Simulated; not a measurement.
## K2NiTaO6 (charge −1): single-point calculation

- system: K2NiTaO6 (defect cell, 10 atoms in the cell, total charge −1)
- method: DFT, PBEsol, PAW, plane waves

Figures and captions count atoms from 1; the log counts them from 0 in places.

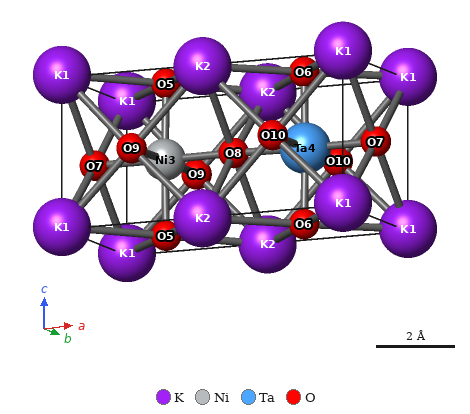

**Figure 1.** The structure as given in the input (ball-and-stick view of the cell of the calculation, seen at an oblique angle; atoms are numbered from 1 in the order of the input).

Input
```yaml
crystal:
  lattice:
    - [7.970878, 0.000000, 0.000000]
    - [0.000000, 3.985439, 0.000000]
    - [0.000000, 0.000000, 3.985439]
  atoms:
    - { symbol: K, position: [0.000068, 0.001324, 0.014934] }
    - { symbol: K, position: [0.501316, 0.997218, 0.992086] }
    - { symbol: Ni, position: [0.252517, 0.492038, 0.501680], spin: 2 }
    - { symbol: Ta, position: [0.750059, 0.501374, 0.499986] }
    - { symbol: O, position: [0.253198, 0.508924, 0.004811] }
    - { symbol: O, position: [0.748298, 0.491197, 0.999479] }
    - { symbol: O, position: [0.000971, 0.503000, 0.503918] }
    - { symbol: O, position: [0.494696, 0.506230, 0.509210] }
    - { symbol: O, position: [0.248364, 0.999104, 0.492796] }
    - { symbol: O, position: [0.750379, 0.000219, 0.499641] }
kpoints:
  mp_grid: { grid: [2, 2, 2], shift: [0.5, 0.5, 0.5] }
hamiltonian:
  xc: pbesol
total_charge: -1
magnetization:
  spin_polarized: true
scf:
  occupations: { method: fermi_dirac, width: 0.01 }
output:
  forces: true
  eigenvalues: true
  populations: true
  charged_corrections: { epsilon: 200 }
```

Run as:
```bash
dft run in.yaml --threads 8 --pin off --max-ram 13300MiB --runs-dir r --events-out ev --progress --plain
```

Output
```
Pseudopotentials: kind: paw
Functional definition: PBEsol
  exchange = pbesol_x
  correlation = pbesol_c
Crystal: 10 atoms, lattice volume = 126.607 Å³
Basis set: ecut = 420 eV, 2475 PW (Γ), exchange–correlation on 108×54×54 points (8 copies of the dense FFT grid, shifted against one another)
Bands: 54, of which v1, the nominal top of the filled ones, is band 43 counted from 1 (42 counted from 0)
Symmetry: 1 space group operations
Space group: P1 (ITA 1), of the structure as read, at distance tolerance 5.0e-5 Å
Magnetic group: BNS 1.1 (UNI 1), of the structure as read, at distance tolerance 5.0e-5 Å
k-points: 4 of 8 (time reversal used)
Non-local potential: K, projectors of the file, l = 0: 3, l = 1: 2, l = 2: 2
Non-local potential: Ni, projectors of the file, l = 0: 3, l = 1: 2, l = 2: 3, l = 3: 1
Non-local potential: Ta, projectors of the file, l = 0: 3, l = 1: 2, l = 2: 2, l = 3: 1
Non-local potential: O, projectors of the file, l = 0: 2, l = 1: 2, l = 2: 1
PAW form: soft (Blöchl's): semilocal exchange-correlation on the pseudo side does not see the compensation charge
PAW frozen core: K, regenerated for the run's functional, and the local potential with it (the file was generated under x = pbe(κ = 0.804, μ = 0.2195149727645171), c = pbe(β = 0.06672455060314922))
PAW frozen core: Ni, regenerated for the run's functional, and the local potential with it (the file was generated under x = pbe(κ = 0.804, μ = 0.2195149727645171), c = pbe(β = 0.06672455060314922))
PAW frozen core: Ta, regenerated for the run's functional, and the local potential with it (the file was generated under x = pbe(κ = 0.804, μ = 0.2195149727645171), c = pbe(β = 0.06672455060314922))
PAW frozen core: O, regenerated for the run's functional, and the local potential with it (the file was generated under x = pbe(κ = 0.804, μ = 0.2195149727645171), c = pbe(β = 0.06672455060314922))
PAW one-centre angular grid: K, 110 points (default); XC on 64 Gauss nodes
PAW one-centre angular grid: Ni, 590 points (default); XC on 64 Gauss nodes
PAW one-centre angular grid: Ta, 590 points (default); XC on 64 Gauss nodes
PAW one-centre angular grid: O, 110 points (default); XC on 64 Gauss nodes
Initial density: superposition of atomic densities (chi_scale 0.1, normalization cell, long waves kept (reshape's long-wave potential 0.17 eV rms))
Starting moments: Σ|m| = 2 μB on 1 of 10 sites
Initial wavefunctions: pseudopotential atomic-orbital guess
Functional: x = pbesol(κ = 0.804, μ = 0.12345679012345678), c = pbesol(β = 0.046)
SCF iter   1: F=—  HF=-22004.955728 eV  |F-HF|=—  |Δ(HF+E_count)|=         —  Δρ=1.04e-1 (↑1.04e-1 ↓7.54e-2)  dr2=8.07e0  dr2_m=6.95e0  M=0.000 μB ∫|m|=0.277 μB  β_m=0.30  ethr=3.10e-3  ⟨swp⟩=6.9  Hψ=1717  notcnv=0  defer=1
Mixer restart at iter 1: flushing history
preconditioner: auto → Resta (q_TF=auto, 2.558 Å⁻¹)  ε∞=5.7  [insulator: Δε(μ)=0.810 eV  Ē_g=12.428 eV  σ=0.010 eV  W_gap=1.00  n_scr=38 (ndim 8)  ℏωp=26.8 eV  f_vac=0.000  D(μ)=0.00/eV (n_scr^D=0)  ε∞_Penn≈5.7]
spin=Collinear: Resta preconditioning applied to the charge; magnetization (m = ρ↑ − ρ↓) channel mixes plain (no charge-response kernel on spin).
SCF iter   2: F=—  HF=-22003.012878 eV  |F-HF|=—  |Δ(HF+E_count)|=    1.94e0  Δρ=6.29e-2 (↑6.14e-2 ↓6.29e-2)  dr2=2.66e0  dr2_m=3.53e0  M=0.000 μB ∫|m|=0.248 μB  β_m=0.57  ethr=3.10e-3  ⟨swp⟩=2.0  Hψ=664  notcnv=0  defer=48
SCF iter   3: F=—  HF=-22003.050040 eV  |F-HF|=—  |Δ(HF+E_count)|=   3.72e-2  Δρ=4.04e-2 (↑4.04e-2 ↓1.67e-2)  dr2=2.68e0  dr2_m=1.89e-1  M=0.000 μB ∫|m|=0.103 μB  β_m=0.49  ethr=3.09e-3  ⟨swp⟩=3.0  Hψ=868  notcnv=0  defer=48
SCF iter   4: F=—  HF=-22002.380036 eV  |F-HF|=—  |Δ(HF+E_count)|=   6.70e-1  Δρ=1.58e-2 (↑8.92e-3 ↓1.58e-2)  dr2=5.56e-1  dr2_m=1.60e-2  M=0.000 μB ∫|m|=0.100 μB  β_m=0.44  ethr=3.09e-3  ⟨swp⟩=2.6  Hψ=841  notcnv=0  defer=48
SCF iter   5: F=—  HF=-22002.383628 eV  |F-HF|=—  |Δ(HF+E_count)|=   3.59e-3  Δρ=6.03e-3 (↑3.64e-3 ↓6.03e-3)  dr2=9.28e-2  dr2_m=2.34e-3  M=0.000 μB ∫|m|=0.070 μB  β_m=0.72  ethr=6.46e-4  ⟨swp⟩=2.0  Hψ=593  notcnv=0  defer=48
SCF iter   6: F=—  HF=-22002.395229 eV  |F-HF|=—  |Δ(HF+E_count)|=   1.16e-2  Δρ=2.23e-3 (↑2.05e-3 ↓2.23e-3)  dr2=1.88e-2  dr2_m=1.76e-4  M=0.000 μB ∫|m|=0.024 μB  β_m=0.58  ethr=1.08e-4  ⟨swp⟩=2.5  Hψ=656  notcnv=0  defer=48
SCF iter   7: F=—  HF=-22002.390529 eV  |F-HF|=—  |Δ(HF+E_count)|=   4.70e-3  Δρ=8.89e-4 (↑8.89e-4 ↓6.69e-4)  dr2=1.70e-3  dr2_m=4.64e-5  M=0.000 μB ∫|m|=0.016 μB  β_m=0.78  ethr=2.19e-5  ⟨swp⟩=3.0  Hψ=648  notcnv=0  defer=48
SCF iter   8: F=—  HF=-22002.391747 eV  |F-HF|=—  |Δ(HF+E_count)|=   1.22e-3  Δρ=9.26e-4 (↑9.26e-4 ↓5.89e-4)  dr2=1.98e-3  dr2_m=4.28e-5  M=0.000 μB ∫|m|=0.011 μB  β_m=0.78  ethr=1.98e-6  ⟨swp⟩=2.0  Hψ=628  notcnv=0  defer=48
SCF iter   9: F=—  HF=-22002.391707 eV  |F-HF|=—  |Δ(HF+E_count)|=   4.01e-5  Δρ=3.00e-4 (↑3.00e-4 ↓2.36e-4)  dr2=3.16e-4  dr2_m=1.31e-5  M=0.000 μB ∫|m|=0.006 μB  β_m=0.60  ethr=1.98e-6  ⟨swp⟩=2.0  Hψ=560  notcnv=0  defer=48
SCF iter  10: F=—  HF=-22002.391661 eV  |F-HF|=—  |Δ(HF+E_count)|=   4.63e-5  Δρ=1.22e-4 (↑5.43e-5 ↓1.22e-4)  dr2=1.41e-5  dr2_m=4.67e-6  M=0.000 μB ∫|m|=0.004 μB  β_m=0.70  ethr=3.68e-7  ⟨swp⟩=2.0  Hψ=672  notcnv=0  defer=48
SCF iter  11: F=—  HF=-22002.391203 eV  |F-HF|=—  |Δ(HF+E_count)|=   4.58e-4  Δρ=5.78e-5 (↑3.63e-5 ↓5.78e-5)  dr2=4.39e-6  dr2_m=1.47e-6  M=0.000 μB ∫|m|=0.002 μB  β_m=0.81  ethr=1.64e-8  ⟨swp⟩=2.0  Hψ=748  notcnv=0  defer=48
SCF iter  12: F=—  HF=-22002.391204 eV  |F-HF|=—  |Δ(HF+E_count)|=   1.14e-6  Δρ=5.01e-5 (↑5.01e-5 ↓4.26e-5)  dr2=9.05e-6  dr2_m=4.48e-7  M=0.000 μB ∫|m|=0.001 μB  β_m=0.81  ethr=5.10e-9  ⟨swp⟩=2.0  Hψ=696  notcnv=0  defer=48
SCF iter  13: F=—  HF=-22002.391203 eV  |F-HF|=—  |Δ(HF+E_count)|=   1.07e-6  Δρ=2.33e-5 (↑2.33e-5 ↓1.47e-5)  dr2=1.43e-6  dr2_m=3.48e-8  M=0.000 μB ∫|m|=0.000 μB  β_m=0.74  ethr=5.10e-9  ⟨swp⟩=2.0  Hψ=680  notcnv=0  defer=48
SCF iter  14: F=—  HF=-22002.391203 eV  |F-HF|=—  |Δ(HF+E_count)|=   1.63e-8  Δρ=8.22e-6 (↑7.27e-6 ↓8.22e-6)  dr2=2.43e-7  dr2_m=3.78e-9  M=0.000 μB ∫|m|=0.000 μB  β_m=0.68  ethr=1.67e-9  ⟨swp⟩=2.0  Hψ=632  notcnv=0  defer=48
SCF iter  15: F=—  HF=-22002.391203 eV  |F-HF|=—  |Δ(HF+E_count)|=   3.03e-8  Δρ=3.51e-6 (↑2.95e-6 ↓3.51e-6)  dr2=4.15e-8  dr2_m=7.86e-10  M=0.000 μB ∫|m|=0.000 μB  β_m=0.63  ethr=2.83e-10  ⟨swp⟩=2.0  Hψ=599  notcnv=0  defer=48
SCF iter  16: F=-22002.391203 eV  HF=-22002.391203 eV  |F-HF|=2.48e-8  |Δ(HF+E_count)|=  1.02e-10  Δρ=2.92e-6 (↑2.64e-6 ↓2.92e-6)  dr2=2.97e-8  dr2_m=6.06e-11  M=0.000 μB ∫|m|=0.000 μB  ethr=4.82e-11  ⟨swp⟩=11.0  Hψ=2019  notcnv=0
SCF 1 converged in 16 iterations: F = -22002.391203 eV  dr2 = 2.97e-8
  greatest PAW one-centre occupation: 1.000 electrons in one spin orbital (limit 2), on the Ni atom at site 2 (counted from 0), in its partial waves of l = 1
```

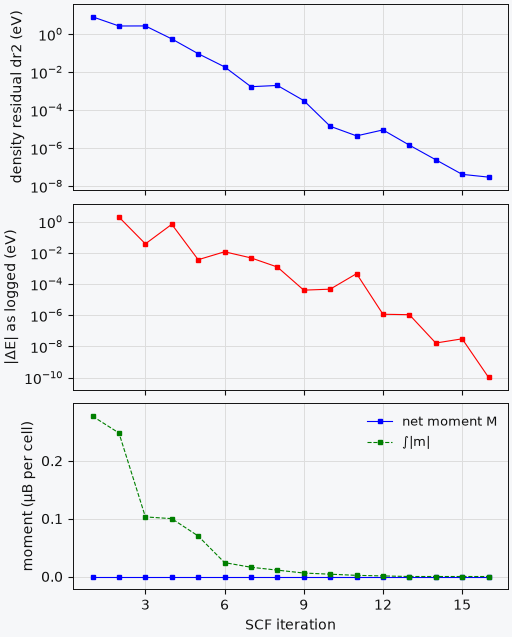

**Figure 2.** Convergence of the self-consistent field: density residual dr2, size of the energy change and magnetic moment against the SCF iteration. The residual comes down, with one marked jump up, by a factor of about 2, at step 12. The net moment stays at 0.0 μB per cell, and ∫|m| falls to zero.

```
WARN: the starting moments were not kept: the SCF closed with an absolute magnetisation of 6.4e-6 μB, where they sum to 2 μB in size (1 site). That is at most 0.1 of that sum. Measured as dr2_m measures the in/out step, that magnetisation stands 2.1e-11 eV from none, at or under the dr2_threshold of 1.0e-7 eV: it is no larger than a step whose dr2_m would equal this threshold. The system may hold
SCF converged after 16 iterations
Magnetization: 0.0000 μB (43.0000 up, 43.0000 down)
Absolute magnetization: 0.0000 μB (∫|ρ↑−ρ↓|, with the PAW one-centre terms)
Spin contamination: 0.0000 ħ² per cell (⟨S²⟩ above its minimum at these occupations)
Per-site moments (μB) at R_I (Å): [(-2.9627007596457656e-8, 1.1329974358545607), (-2.902112939236638e-8, 1.132344958556548), (2.0518007052534398e-6, 0.7967193666845861), (-1.1395661356755057e-7, 0.8200988522242528), (1.930043242801593e-8, 0.817324098109653), (1.8556687913452154e-8, 0.8213541238484324), (-9.161481681875726e-8, 0.8250250930192627), (-8.530790776560058e-8, 0.7967193666845861), (8.979
Free energy (F): -22002.391203 eV
Harris-Foulkes:  -22002.391203 eV  (|F-HF|=2.48e-8)
Internal energy: -22002.391203 eV  (E = F + TS)
E sigma→0 (E₀):  -22002.391203 eV
Fermi energy:    8.212779 eV
--- Per-component energies (eV) ---
  E_band       = -826.929222
  E_kinetic    = 2198.991078
  E_local      = -8737.915325  (includes V_loc(G=0)·N_el)
  E_nonlocal   = 968.732822
  E_hartree    = 3425.338823
  E_xc         = -1010.150828
  E_vxc        = -1207.465790  (∫ρ·V_xc dr)
  E_paw        = -12298.834297  (= ΣΔE_a)
  E_vpaw       = -899.952069  (= ΣTr[D̂ρ^β])
  E_aug_tail   = 0.015020  (compensation charges beyond the density's cutoff)
  E_ewald      = -6549.406929
  E_core_change = 0.838433  (= ΣΔE_core)
  E_smearing   = -0.000000  (= −TS)
  E_closure    = -0.000000  (closes the sum)
  E_deformation_potential = -17.245013  (in the stress; not in F)
  Σ components = -22002.391203   (vs F -22002.391203, Δ=0.00e0)
--- Forces (eV/Å), atoms counted from 1 ---
  atom   1  K      0.98981966    -0.02059789    -0.17827499
  atom   2  K     -1.02606966     0.03630732     0.11617549
  atom   3  Ni     0.27454834    -0.29221970     0.28364508
  atom   4  Ta     0.07752971    -0.23164742     0.07011233
  atom   5  O     -0.09496406     0.34916394    -0.07734060
  atom   6  O      0.04664248     0.35108365     0.14922646
  atom   7  O     -0.98186076    -0.11542219    -0.02211642
  atom   8  O      1.00865966    -0.21142828    -0.19090779
  atom   9  O     -0.18779876     0.21157238    -0.14313689
  atom  10  O     -0.10651162    -0.07679910    -0.00738902
  max |Σ_I F_I| component: 1.27e-5 eV/Å
--- Charged-cell corrections in eV (Makov–Payne, q = -1.000 e, ε = 200.000) ---
  F (periodic)     = -22002.391203  (uncorrected; the corrections below are reported, never added to it)
  E_corr1          = +0.016312  (monopole, q²α_M/2εL)
  F Makov-Payne    = -22002.374891  (F + E_corr1; no measured alignment; for a localised charge, not one spread in a band: unchecked)
--- Band table (eV; the first three rows and the last of 8) ---
  k-point 0 ↑: bands = ["-95.7456", "-60.5270", "-56.3639", "-56.2062", "-56.1931", "-27.1676", "-27.1655", "-27.0499", "-19.9608", "-19.9471", "-10.1368", "-9.7673", "-9.2816", "-8.7584", "-8.2006", "-7.8703", "-3.6691", "-3.6488", "-3.5962", "-3.5839", "-3.4841", "-3.4452", "2.4348", "2.6915", "2.7667", "3.3553", "3.4471", "3.6884", "3.7617", "3.9047", "4.2277", "4.9293", "5.0203", "5.0672", "5.7579", "6.1928", "6.3798", "6.9241", "7.1131", "7.5597", "7.6195", "7.6598", "7.8000", "8.6337", "9.0337", "11.1867", "11.4287", "11.5376", "15.5277", "15.9278", "16.3312", "16.5911", "16.7092", "16.8938"]
  k-point 1 ↑: bands = ["-95.7456", "-60.5270", "-56.3639", "-56.2062", "-56.1931", "-27.1676", "-27.1656", "-27.0499", "-19.9608", "-19.9471", "-10.1366", "-9.7677", "-9.2792", "-8.7641", "-8.1966", "-7.8705", "-3.6699", "-3.6439", "-3.5959", "-3.5879", "-3.4829", "-3.4477", "2.4319", "2.6930", "2.7642", "3.3559", "3.4459", "3.6807", "3.7613", "3.9174", "4.2335", "4.9159", "5.0120", "5.0861", "5.7570", "6.1834", "6.3946", "6.9368", "7.0947", "7.5523", "7.6279", "7.6661", "7.7960", "8.6280", "9.0358", "11.1863", "11.4202", "11.5466", "15.5198", "15.9304", "16.3258", "16.5823", "16.7268", "16.8986"]
  k-point 2 ↑: bands = ["-95.7456", "-60.5270", "-56.3639", "-56.2062", "-56.1931", "-27.1676", "-27.1656", "-27.0499", "-19.9608", "-19.9471", "-10.1366", "-9.7677", "-9.2802", "-8.7613", "-8.1987", "-7.8703", "-3.6713", "-3.6441", "-3.5942", "-3.5901", "-3.4831", "-3.4452", "2.4322", "2.6930", "2.7645", "3.3486", "3.4501", "3.6817", "3.7706", "3.9127", "4.2329", "4.9090", "5.0252", "5.0748", "5.7579", "6.1917", "6.3840", "6.9311", "7.1037", "7.5563", "7.6145", "7.6741", "7.7971", "8.6298", "9.0354", "11.1855", "11.4213", "11.5458", "15.5307", "15.9220", "16.3303", "16.5947", "16.7023", "16.8987"]
  k-point 3 ↓: bands = ["-95.7456", "-60.5270", "-56.3639", "-56.2062", "-56.1931", "-27.1676", "-27.1655", "-27.0499", "-19.9608", "-19.9471", "-10.1368", "-9.7673", "-9.2782", "-8.7669", "-8.1948", "-7.8708", "-3.6694", "-3.6452", "-3.5938", "-3.5873", "-3.4820", "-3.4498", "2.4307", "2.6907", "2.7668", "3.3563", "3.4465", "3.6811", "3.7608", "3.9190", "4.2283", "4.9157", "5.0278", "5.0753", "5.7565", "6.1756", "6.4059", "6.9370", "7.0943", "7.5548", "7.6053", "7.6840", "7.7930", "8.6253", "9.0343", "11.1870", "11.4281", "11.5400", "15.5136", "15.9400", "16.3332", "16.5801", "16.7318", "16.8995"]
--- Löwdin populations: 10 sites ---
  site symbol       q [e]    m [muB]
     0      K      8.2434    -0.0000
     1      K      8.2426    -0.0000
     2     Ni     16.7933     0.0000
     3     Ta     11.5505    -0.0000
     4      O      6.8187    -0.0000
     5      O      6.7536     0.0000
     6      O      6.7787    -0.0000
     7      O      6.7804    -0.0000
     8      O      6.8185    -0.0000
     9      O      6.7525     0.0000
  spilling = 0.005438 (of n_electrons = 86.000000)
```

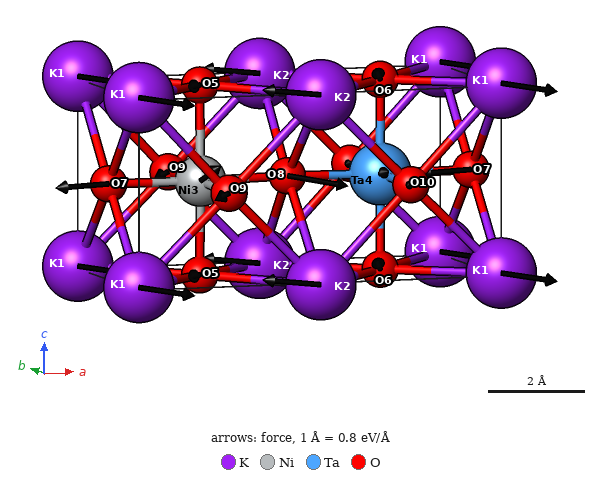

**Figure 3.** Forces on the atoms as black arrows (ball-and-stick view of the cell of the calculation, seen slightly off an axis; atoms are numbered from 1 in the order of the input). The largest act on O8 (1.05 eV/Å); K2 (1.03 eV/Å); K1 (1.01 eV/Å); O7 (0.99 eV/Å), among others. 

Summary

- outcome: converged
- electrons treated: 86
- free energy: −22002.3912 eV
- Fermi energy: 8.213 eV
- largest force (length of the vector): 1.048 eV/Å
- hardware: 8 threads of AMD EPYC, 14 GiB of memory available, shared host
- wall time: 1.2 s (CPU time 6.2 s)
- peak memory: 0.64 GiB

Remarks

The program warns: some starting moments were not kept. Spin–orbit coupling is left out, which matters for Ta. The k-point mesh is coarse for a cell of this size, so the results may not be converged.
